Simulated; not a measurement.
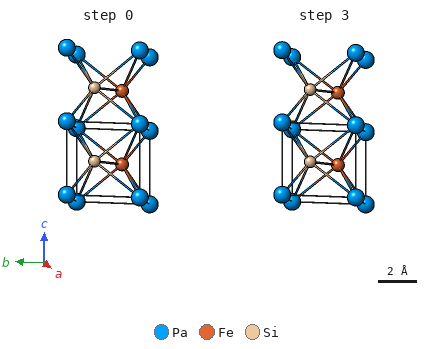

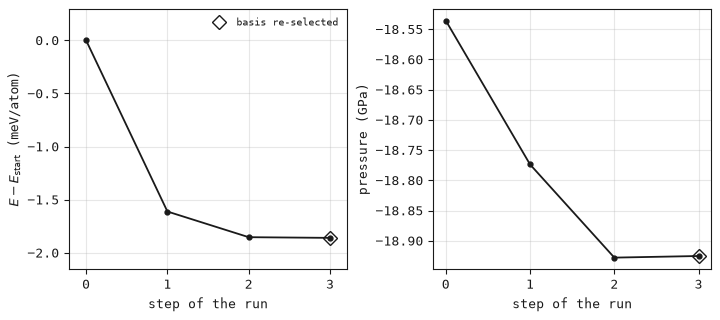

First and last geometry of a relaxation of solid PaFeSi (built on the BaPtSb type) (coarse preliminary run), with the history of the run. The picture is a ball-and-stick view of the cell of the calculation, repeated 1 × 1 × 2 with one cell outlined, seen from a free direction.

Case: volume 20.457 Å^3/atom.

Method: DFT PBEsol, scalar-relativistic, plane waves, PAW.

Input file:
```yaml
crystal:
  lattice:
    - [4.2368984847, 0.0, 0.0]
    - [-2.1184492424, 3.669261721, 0.0]
    - [0.0, 0.0, 3.9476635432]
  atoms:
    - { symbol: Pa, position: [0.0, 0.0, 0.0], spin: -0.62 }
    - { symbol: Fe, position: [0.6666666667, 0.3333333333, 0.5], spin: 2.07 }
    - { symbol: Si, position: [0.3333333333, 0.6666666667, 0.5] }
basis:
  ecutwfc: 420
  ecutrho_ratio: 4
kpoints:
  mp_grid: { grid: [6, 6, 4] }
hamiltonian:
  xc: pbesol
scf:
  occupations: { method: gaussian, width: 0.05 }
output:
  forces: true
  stress: true
  eigenvalues: true
  populations: true
magnetization:
  spin_polarized: true
relax:
  f_tol: 0.04
  max_steps: 40
  cell: { stress_tol: 0.4, fix: [volume] }
```

Command:
```bash
dft run input.yaml --threads 4 --pin off --max-ram 4096MiB --backend cpu --events-out ev --progress --plain --runs-dir out
```

**What do the curves and the structures tell?**

It converged. No atom moves by more than 0.005 Å relative to the cell. The drawn cell changes at constant volume: a = b 4.237 → 4.273 Å (+0.8 %), c 3.948 → 3.882 Å (−1.7 %). Among the contacts that change: Fe2–Si3 2.446 → 2.467 Å, Pa1–Fe2 3.143 → 3.139 Å, Pa1–Si3 3.143 → 3.139 Å. The space group stays P-6m2 (No. 187). Over 2 accepted moves (3 points after the start) the energy falls by 1.9 meV per atom. All forces vanish by symmetry, so only the cell relaxes. The pressure goes from −18.54 to −18.93 GPa. The SCF was repeated once at an unchanged geometry on a basis and grid sized afresh for the cell, which shifted the energy by less than 0.05 meV per atom at most. The run took 13 s on 4 threads of Arm Neoverse V1, with other jobs on the host, peak memory 0.46 GiB.

| step | E − E(0), meV/atom | pressure, GPa | note |
| --- | --- | --- | --- |
| 0 | 0.00 | -18.54 |  |
| 1 | -1.61 | -18.77 |  |
| 2 | -1.85 | -18.93 |  |
| 3 | -1.86 | -18.93 | same geometry, new basis |

Limits of the set-up: the k-point mesh is coarse for a cell with partly filled bands.
